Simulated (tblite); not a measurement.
```xyz
8
charge 0, multiplicity 1
B     1.1255   -0.1636    0.0250
P    -0.7236    0.1097   -0.0214
F    -1.6637   -0.7088   -1.0007
F    -1.3583    1.5176   -0.3798
F    -1.6351   -0.1203    1.2551
H     1.2499   -1.3020    0.3159
H     1.5206    0.5848    0.8493
H     1.4939    0.0921   -1.0679
```

What structure does this define?

It has 8 atoms: 1 boron, 3 fluorine, 3 hydrogen and 1 phosphorus (BF₃H₃P). Its SMILES string is `[BH3-][P+](F)(F)F`. It has no ring. Among its groups: B–H bond. The point group is C3v. Coordination, clear cases only: 1 B tetrahedral.

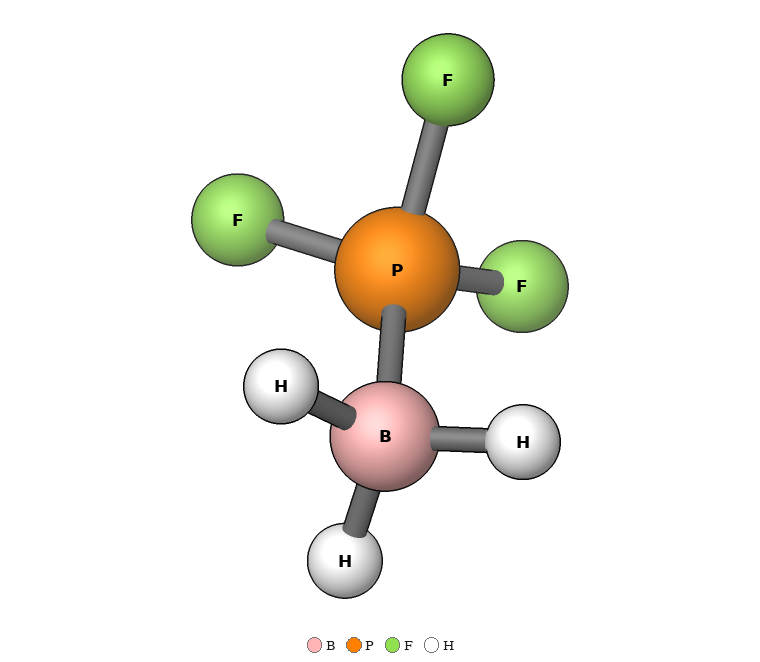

Simulated data, not a measurement (program: tblite).

The GFN2-xTB harmonic vibrations run behind this (8 atoms in its input) took 0.13 s (wall time) on one thread of Arm Neoverse V1, with a peak memory of 0.18 GiB. The host was shared with other jobs.
